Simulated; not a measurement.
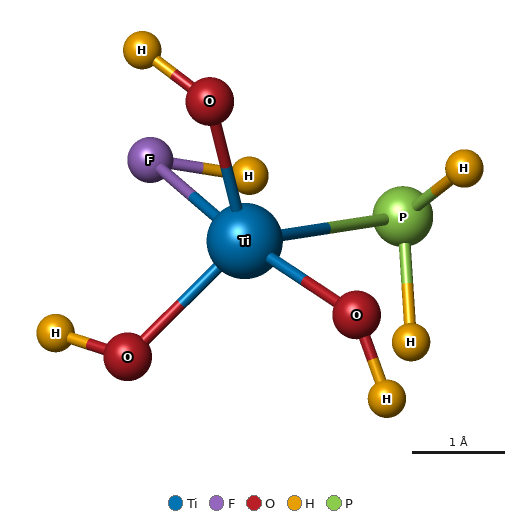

*The starting structure (ball-and-stick view, seen at a tilt). Sticks mark near contacts.*

Bond lengths as drawn: F–H 1.15 Å, F–Ti 2.15 Å, H–O 0.97 to 0.98 Å, H–P 1.44 Å, O–Ti 1.79 to 1.80 Å and P–Ti 2.78 Å.

TiPH$_{6}$O$_{3}$F: molecular dynamics (part 1 of 3)

TiPH$_{6}$O$_{3}$F, computed with RKS PBE/def2-SVP.

It belongs to a series of runs on one base structure; here: dynamics from the highest image of the converged band.

## Log
```
Engine: dft, aarch64-unknown-linux-gnu
Functional definition: PBE
  parameter kappa = 0.804
  parameter beta = 0.06672455060314922
  exchange = pbe_x(kappa = kappa, mu = beta*pi^2/3)
  correlation = pbe_c(beta = beta)
1512 factors; their error is unknown
mean field evaluation 1: about -41313.6570 eV, gradient 1.0e2 eV
mean field evaluation 2: about -40805.5362 eV, gradient 4.6e2 eV
mean field evaluation 4: about -41302.1604 eV, gradient 1.3e2 eV
mean field evaluation 8: about -41332.5588 eV, gradient 4.5e0 eV
mean field evaluation 16: about -41332.5642 eV, gradient 1.6e-2 eV
mean field -41332.56419828 eV, -1518.9437180684 hartree, gradient 3.6e-5 eV, S^2 0.000000; 0 other end points of the search recorded, 0 dependent functions left out
the calculation of the forces begins
reference -41332.56429662 eV, -1518.9437216825 hartree; 38, 38 occupied and 97, 97 virtual orbitals, 1512 factors
md step     0: t =     0.00 fs  T =   100.0 K  F+E_penalty+E_count = -41332.56419828 eV  E_kin = 0.129260 eV  conserved = -41332.43493828 eV  (34 SCF iters)
these checks for a lower state are left out or cut short: starts, cluster_reference, orbital_swaps, neighbouring_geometries, increment
1512 factors; their error is unknown
mean field -41332.56116666 eV, -1518.9436066585 hartree, gradient 2.2e-5 eV, S^2 0.000000; 0 other end points of the search recorded, 0 dependent functions left out
the calculation of the forces begins
reference -41332.56126494 eV, -1518.9436102704 hartree; 38, 38 occupied and 97, 97 virtual orbitals, 1512 factors
md step     1: t =     0.50 fs  T =    97.7 K  F+E_penalty+E_count = -41332.56116666 eV  E_kin = 0.126317 eV  conserved = -41332.43484999 eV  (34 SCF iters)
[... from here on the SCF iterations and repeated set-up lines of each step are left out, up to the last step ...]
md step     2: t =     1.00 fs  T =    91.9 K  F+E_penalty+E_count = -41332.55346403 eV  E_kin = 0.118806 eV  conserved = -41332.43465794 eV  (34 SCF iters)
md step     3: t =     1.50 fs  T =    84.8 K  F+E_penalty+E_count = -41332.54405791 eV  E_kin = 0.109609 eV  conserved = -41332.43444865 eV  (34 SCF iters)
md step     4: t =     2.00 fs  T =    78.8 K  F+E_penalty+E_count = -41332.53621623 eV  E_kin = 0.101914 eV  conserved = -41332.43430265 eV  (34 SCF iters)
md step     5: t =     2.50 fs  T =    75.8 K  F+E_penalty+E_count = -41332.53223609 eV  E_kin = 0.097967 eV  conserved = -41332.43426869 eV  (34 SCF iters)
md step     6: t =     3.00 fs  T =    76.0 K  F+E_penalty+E_count = -41332.53265581 eV  E_kin = 0.098300 eV  conserved = -41332.43435541 eV  (34 SCF iters)
md step     7: t =     3.50 fs  T =    78.6 K  F+E_penalty+E_count = -41332.53611266 eV  E_kin = 0.101582 eV  conserved = -41332.43453070 eV  (34 SCF iters)
md step     8: t =     4.00 fs  T =    81.3 K  F+E_penalty+E_count = -41332.53986868 eV  E_kin = 0.105143 eV  conserved = -41332.43472613 eV  (34 SCF iters)
md step     9: t =     4.50 fs  T =    82.0 K  F+E_penalty+E_count = -41332.54090423 eV  E_kin = 0.106049 eV  conserved = -41332.43485478 eV  (34 SCF iters)
md step    10: t =     5.00 fs  T =    79.3 K  F+E_penalty+E_count = -41332.53728419 eV  E_kin = 0.102441 eV  conserved = -41332.43484368 eV  (36 SCF iters)
md step    11: t =     5.50 fs  T =    73.2 K  F+E_penalty+E_count = -41332.52926261 eV  E_kin = 0.094584 eV  conserved = -41332.43467826 eV  (35 SCF iters)
md step    12: t =     6.00 fs  T =    65.8 K  F+E_penalty+E_count = -41332.51945296 eV  E_kin = 0.085021 eV  conserved = -41332.43443160 eV  (35 SCF iters)
md step    13: t =     6.50 fs  T =    59.9 K  F+E_penalty+E_count = -41332.51166600 eV  E_kin = 0.077425 eV  conserved = -41332.43424056 eV  (35 SCF iters)
md step    14: t =     7.00 fs  T =    57.7 K  F+E_penalty+E_count = -41332.50882392 eV  E_kin = 0.074602 eV  conserved = -41332.43422204 eV  (34 SCF iters)
md step    15: t =     7.50 fs  T =    59.4 K  F+E_penalty+E_count = -41332.51120948 eV  E_kin = 0.076822 eV  conserved = -41332.43438732 eV  (34 SCF iters)
md step    16: t =     8.00 fs  T =    63.2 K  F+E_penalty+E_count = -41332.51629755 eV  E_kin = 0.081664 eV  conserved = -41332.43463318 eV  (34 SCF iters)
md step    17: t =     8.50 fs  T =    66.1 K  F+E_penalty+E_count = -41332.52029617 eV  E_kin = 0.085478 eV  conserved = -41332.43481849 eV  (33 SCF iters)
md step    18: t =     9.00 fs  T =    66.1 K  F+E_penalty+E_count = -41332.52028381 eV  E_kin = 0.085428 eV  conserved = -41332.43485598 eV  (34 SCF iters)
md step    19: t =     9.50 fs  T =    62.5 K  F+E_penalty+E_count = -41332.51559247 eV  E_kin = 0.080847 eV  conserved = -41332.43474535 eV  (33 SCF iters)
md step    20: t =    10.00 fs  T =    56.7 K  F+E_penalty+E_count = -41332.50786321 eV  E_kin = 0.073311 eV  conserved = -41332.43455263 eV  (34 SCF iters)
md step    21: t =    10.50 fs  T =    50.8 K  F+E_penalty+E_count = -41332.50005785 eV  E_kin = 0.065693 eV  conserved = -41332.43436518 eV  (34 SCF iters)
md step    22: t =    11.00 fs  T =    47.1 K  F+E_penalty+E_count = -41332.49509455 eV  E_kin = 0.060839 eV  conserved = -41332.43425565 eV  (34 SCF iters)
md step    23: t =    11.50 fs  T =    46.7 K  F+E_penalty+E_count = -41332.49468477 eV  E_kin = 0.060421 eV  conserved = -41332.43426415 eV  (34 SCF iters)
md step    24: t =    12.00 fs  T =    49.8 K  F+E_penalty+E_count = -41332.49869625 eV  E_kin = 0.064308 eV  conserved = -41332.43438874 eV  (34 SCF iters)
md step    25: t =    12.50 fs  T =    54.6 K  F+E_penalty+E_count = -41332.50517739 eV  E_kin = 0.070589 eV  conserved = -41332.43458804 eV  (34 SCF iters)
md step    26: t =    13.00 fs  T =    59.0 K  F+E_penalty+E_count = -41332.51102941 eV  E_kin = 0.076242 eV  conserved = -41332.43478727 eV  (34 SCF iters)
md step    27: t =    13.50 fs  T =    60.6 K  F+E_penalty+E_count = -41332.51319674 eV  E_kin = 0.078297 eV  conserved = -41332.43489929 eV  (34 SCF iters)
md step    28: t =    14.00 fs  T =    58.2 K  F+E_penalty+E_count = -41332.51003513 eV  E_kin = 0.075177 eV  conserved = -41332.43485764 eV  (34 SCF iters)
md step    29: t =    14.50 fs  T =    52.3 K  F+E_penalty+E_count = -41332.50229344 eV  E_kin = 0.067630 eV  conserved = -41332.43466369 eV  (34 SCF iters)
md step    30: t =    15.00 fs  T =    45.4 K  F+E_penalty+E_count = -41332.49303964 eV  E_kin = 0.058633 eV  conserved = -41332.43440676 eV  (34 SCF iters)
md step    31: t =    15.50 fs  T =    40.2 K  F+E_penalty+E_count = -41332.48625455 eV  E_kin = 0.052026 eV  conserved = -41332.43422852 eV  (34 SCF iters)
md step    32: t =    16.00 fs  T =    39.0 K  F+E_penalty+E_count = -41332.48467770 eV  E_kin = 0.050445 eV  conserved = -41332.43423304 eV  (34 SCF iters)
md step    33: t =    16.50 fs  T =    41.7 K  F+E_penalty+E_count = -41332.48824760 eV  E_kin = 0.053837 eV  conserved = -41332.43441073 eV  (34 SCF iters)
md step    34: t =    17.00 fs  T =    46.1 K  F+E_penalty+E_count = -41332.49424222 eV  E_kin = 0.059595 eV  conserved = -41332.43464751 eV  (34 SCF iters)
md step    35: t =    17.50 fs  T =    49.7 K  F+E_penalty+E_count = -41332.49898897 eV  E_kin = 0.064180 eV  conserved = -41332.43480925 eV  (34 SCF iters)
md step    36: t =    18.00 fs  T =    50.4 K  F+E_penalty+E_count = -41332.49991240 eV  E_kin = 0.065089 eV  conserved = -41332.43482383 eV  (35 SCF iters)
md step    37: t =    18.50 fs  T =    48.0 K  F+E_penalty+E_count = -41332.49668517 eV  E_kin = 0.061981 eV  conserved = -41332.43470419 eV  (35 SCF iters)
md step    38: t =    19.00 fs  T =    43.8 K  F+E_penalty+E_count = -41332.49108469 eV  E_kin = 0.056565 eV  conserved = -41332.43451982 eV  (35 SCF iters)
md step    39: t =    19.50 fs  T =    39.9 K  F+E_penalty+E_count = -41332.48594322 eV  E_kin = 0.051589 eV  conserved = -41332.43435386 eV  (34 SCF iters)
md step    40: t =    20.00 fs  T =    38.4 K  F+E_penalty+E_count = -41332.48384302 eV  E_kin = 0.049571 eV  conserved = -41332.43427162 eV  (35 SCF iters)
md step    41: t =    20.50 fs  T =    40.1 K  F+E_penalty+E_count = -41332.48607279 eV  E_kin = 0.051769 eV  conserved = -41332.43430372 eV  (34 SCF iters)
md step    42: t =    21.00 fs  T =    44.6 K  F+E_penalty+E_count = -41332.49212769 eV  E_kin = 0.057686 eV  conserved = -41332.43444169 eV  (34 SCF iters)
md step    43: t =    21.50 fs  T =    50.4 K  F+E_penalty+E_count = -41332.49984811 eV  E_kin = 0.065210 eV  conserved = -41332.43463844 eV  (34 SCF iters)
md step    44: t =    22.00 fs  T =    55.2 K  F+E_penalty+E_count = -41332.50617728 eV  E_kin = 0.071359 eV  conserved = -41332.43481782 eV  (34 SCF iters)
md step    45: t =    22.50 fs  T =    56.8 K  F+E_penalty+E_count = -41332.50837519 eV  E_kin = 0.073480 eV  conserved = -41332.43489566 eV  (34 SCF iters)
md step    46: t =    23.00 fs  T =    54.5 K  F+E_penalty+E_count = -41332.50532231 eV  E_kin = 0.070504 eV  conserved = -41332.43481815 eV  (34 SCF iters)
md step    47: t =    23.50 fs  T =    49.3 K  F+E_penalty+E_count = -41332.49831121 eV  E_kin = 0.063708 eV  conserved = -41332.43460356 eV  (34 SCF iters)
md step    48: t =    24.00 fs  T =    43.6 K  F+E_penalty+E_count = -41332.49070736 eV  E_kin = 0.056352 eV  conserved = -41332.43435551 eV  (34 SCF iters)
md step    49: t =    24.50 fs  T =    40.3 K  F+E_penalty+E_count = -41332.48633557 eV  E_kin = 0.052121 eV  conserved = -41332.43421420 eV  (34 SCF iters)
md step    50: t =    25.00 fs  T =    41.1 K  F+E_penalty+E_count = -41332.48735789 eV  E_kin = 0.053094 eV  conserved = -41332.43426356 eV  (34 SCF iters)
md step    51: t =    25.50 fs  T =    45.3 K  F+E_penalty+E_count = -41332.49301885 eV  E_kin = 0.058550 eV  conserved = -41332.43446893 eV  (34 SCF iters)
md step    52: t =    26.00 fs  T =    50.6 K  F+E_penalty+E_count = -41332.50016233 eV  E_kin = 0.065458 eV  conserved = -41332.43470477 eV  (34 SCF iters)
md step    53: t =    26.50 fs  T =    54.4 K  F+E_penalty+E_count = -41332.50512051 eV  E_kin = 0.070276 eV  conserved = -41332.43484411 eV  (34 SCF iters)
md step    54: t =    27.00 fs  T =    54.8 K  F+E_penalty+E_count = -41332.50566167 eV  E_kin = 0.070831 eV  conserved = -41332.43483110 eV  (34 SCF iters)
md step    55: t =    27.50 fs  T =    52.0 K  F+E_penalty+E_count = -41332.50189745 eV  E_kin = 0.067206 eV  conserved = -41332.43469177 eV  (34 SCF iters)
md step    56: t =    28.00 fs  T =    47.5 K  F+E_penalty+E_count = -41332.49593135 eV  E_kin = 0.061430 eV  conserved = -41332.43450085 eV  (34 SCF iters)
md step    57: t =    28.50 fs  T =    43.6 K  F+E_penalty+E_count = -41332.49071694 eV  E_kin = 0.056376 eV  conserved = -41332.43434049 eV  (34 SCF iters)
md step    58: t =    29.00 fs  T =    42.2 K  F+E_penalty+E_count = -41332.48876290 eV  E_kin = 0.054491 eV  conserved = -41332.43427166 eV  (33 SCF iters)
md step    59: t =    29.50 fs  T =    44.0 K  F+E_penalty+E_count = -41332.49115637 eV  E_kin = 0.056837 eV  conserved = -41332.43431948 eV  (33 SCF iters)
md step    60: t =    30.00 fs  T =    48.5 K  F+E_penalty+E_count = -41332.49715386 eV  E_kin = 0.062684 eV  conserved = -41332.43446959 eV  (34 SCF iters)
md step    61: t =    30.50 fs  T =    54.0 K  F+E_penalty+E_count = -41332.50441857 eV  E_kin = 0.069750 eV  conserved = -41332.43466901 eV  (33 SCF iters)
md step    62: t =    31.00 fs  T =    58.0 K  F+E_penalty+E_count = -41332.50987041 eV  E_kin = 0.075032 eV  conserved = -41332.43483821 eV  (33 SCF iters)
md step    63: t =    31.50 fs  T =    58.8 K  F+E_penalty+E_count = -41332.51095150 eV  E_kin = 0.076057 eV  conserved = -41332.43489479 eV  (33 SCF iters)
md step    64: t =    32.00 fs  T =    55.8 K  F+E_penalty+E_count = -41332.50689262 eV  E_kin = 0.072098 eV  conserved = -41332.43479476 eV  (33 SCF iters)
md step    65: t =    32.50 fs  T =    50.1 K  F+E_penalty+E_count = -41332.49934271 eV  E_kin = 0.064770 eV  conserved = -41332.43457243 eV  (33 SCF iters)
md step    66: t =    33.00 fs  T =    44.4 K  F+E_penalty+E_count = -41332.49178686 eV  E_kin = 0.057444 eV  conserved = -41332.43434284 eV  (33 SCF iters)
md step    67: t =    33.50 fs  T =    41.4 K  F+E_penalty+E_count = -41332.48777117 eV  E_kin = 0.053531 eV  conserved = -41332.43423995 eV  (34 SCF iters)
md step    68: t =    34.00 fs  T =    42.2 K  F+E_penalty+E_count = -41332.48887917 eV  E_kin = 0.054555 eV  conserved = -41332.43432411 eV  (34 SCF iters)
md step    69: t =    34.50 fs  T =    45.9 K  F+E_penalty+E_count = -41332.49382799 eV  E_kin = 0.059291 eV  conserved = -41332.43453722 eV  (33 SCF iters)
md step    70: t =    35.00 fs  T =    50.0 K  F+E_penalty+E_count = -41332.49933854 eV  E_kin = 0.064590 eV  conserved = -41332.43474807 eV  (34 SCF iters)
md step    71: t =    35.50 fs  T =    52.0 K  F+E_penalty+E_count = -41332.50211347 eV  E_kin = 0.067269 eV  conserved = -41332.43484475 eV  (34 SCF iters)
md step    72: t =    36.00 fs  T =    50.9 K  F+E_penalty+E_count = -41332.50056903 eV  E_kin = 0.065776 eV  conserved = -41332.43479342 eV  (35 SCF iters)
md step    73: t =    36.50 fs  T =    47.0 K  F+E_penalty+E_count = -41332.49540882 eV  E_kin = 0.060773 eV  conserved = -41332.43463587 eV  (34 SCF iters)
md step    74: t =    37.00 fs  T =    42.2 K  F+E_penalty+E_count = -41332.48902384 eV  E_kin = 0.054573 eV  conserved = -41332.43445115 eV  (35 SCF iters)
md step    75: t =    37.50 fs  T =    38.6 K  F+E_penalty+E_count = -41332.48427436 eV  E_kin = 0.049958 eV  conserved = -41332.43431621 eV  (35 SCF iters)
md step    76: t =    38.00 fs  T =    37.9 K  F+E_penalty+E_count = -41332.48326872 eV  E_kin = 0.048987 eV  conserved = -41332.43428188 eV  (34 SCF iters)
md step    77: t =    38.50 fs  T =    40.4 K  F+E_penalty+E_count = -41332.48654647 eV  E_kin = 0.052186 eV  conserved = -41332.43436081 eV  (34 SCF iters)
md step    78: t =    39.00 fs  T =    45.1 K  F+E_penalty+E_count = -41332.49286218 eV  E_kin = 0.058334 eV  conserved = -41332.43452785 eV  (35 SCF iters)
md step    79: t =    39.50 fs  T =    50.2 K  F+E_penalty+E_count = -41332.49960302 eV  E_kin = 0.064881 eV  conserved = -41332.43472159 eV  (34 SCF iters)
md step    80: t =    40.00 fs  T =    53.3 K  F+E_penalty+E_count = -41332.50377335 eV  E_kin = 0.068914 eV  conserved = -41332.43485965 eV  (33 SCF iters)
md step    81: t =    40.50 fs  T =    52.9 K  F+E_penalty+E_count = -41332.50329626 eV  E_kin = 0.068429 eV  conserved = -41332.43486700 eV  (34 SCF iters)
md step    82: t =    41.00 fs  T =    49.1 K  F+E_penalty+E_count = -41332.49815538 eV  E_kin = 0.063436 eV  conserved = -41332.43471904 eV  (34 SCF iters)
md step    83: t =    41.50 fs  T =    43.5 K  F+E_penalty+E_count = -41332.49072051 eV  E_kin = 0.056245 eV  conserved = -41332.43447535 eV  (34 SCF iters)
md step    84: t =    42.00 fs  T =    39.1 K  F+E_penalty+E_count = -41332.48478438 eV  E_kin = 0.050519 eV  conserved = -41332.43426587 eV  (35 SCF iters)
md step    85: t =    42.50 fs  T =    38.2 K  F+E_penalty+E_count = -41332.48356801 eV  E_kin = 0.049353 eV  conserved = -41332.43421541 eV  (35 SCF iters)
md step    86: t =    43.00 fs  T =    41.4 K  F+E_penalty+E_count = -41332.48784644 eV  E_kin = 0.053493 eV  conserved = -41332.43435319 eV  (34 SCF iters)
md step    87: t =    43.50 fs  T =    47.1 K  F+E_penalty+E_count = -41332.49551254 eV  E_kin = 0.060922 eV  conserved = -41332.43459047 eV  (35 SCF iters)
md step    88: t =    44.00 fs  T =    52.7 K  F+E_penalty+E_count = -41332.50290337 eV  E_kin = 0.068115 eV  conserved = -41332.43478792 eV  (34 SCF iters)
md step    89: t =    44.50 fs  T =    55.8 K  F+E_penalty+E_count = -41332.50691147 eV  E_kin = 0.072063 eV  conserved = -41332.43484819 eV  (34 SCF iters)
md step    90: t =    45.00 fs  T =    55.5 K  F+E_penalty+E_count = -41332.50650653 eV  E_kin = 0.071746 eV  conserved = -41332.43476044 eV  (34 SCF iters)
md step    91: t =    45.50 fs  T =    52.9 K  F+E_penalty+E_count = -41332.50295931 eV  E_kin = 0.068375 eV  conserved = -41332.43458440 eV  (34 SCF iters)
md step    92: t =    46.00 fs  T =    49.9 K  F+E_penalty+E_count = -41332.49896142 eV  E_kin = 0.064556 eV  conserved = -41332.43440546 eV  (34 SCF iters)
md step    93: t =    46.50 fs  T =    48.7 K  F+E_penalty+E_count = -41332.49729286 eV  E_kin = 0.062995 eV  conserved = -41332.43429784 eV  (34 SCF iters)
md step    94: t =    47.00 fs  T =    50.5 K  F+E_penalty+E_count = -41332.49964055 eV  E_kin = 0.065338 eV  conserved = -41332.43430270 eV  (34 SCF iters)
md step    95: t =    47.50 fs  T =    55.3 K  F+E_penalty+E_count = -41332.50593542 eV  E_kin = 0.071516 eV  conserved = -41332.43441989 eV  (34 SCF iters)
md step    96: t =    48.00 fs  T =    61.7 K  F+E_penalty+E_count = -41332.51435008 eV  E_kin = 0.079742 eV  conserved = -41332.43460855 eV  (34 SCF iters)
md step    97: t =    48.50 fs  T =    67.4 K  F+E_penalty+E_count = -41332.52194979 eV  E_kin = 0.087153 eV  conserved = -41332.43479686 eV  (34 SCF iters)
```

Run time: the PBE/def2-SVP dynamics run behind this (12 atoms in its input) needed 6.2 min (wall time) on 4 threads of Arm Neoverse V2, with a peak memory of 0.21 GiB. Command: `dft run input.yaml --threads 4 --pin off --max-ram 5120MiB --backend cpu --events-out ev --progress --plain --runs-dir out`. The host was shared, so the time is rough. The program was a development build.
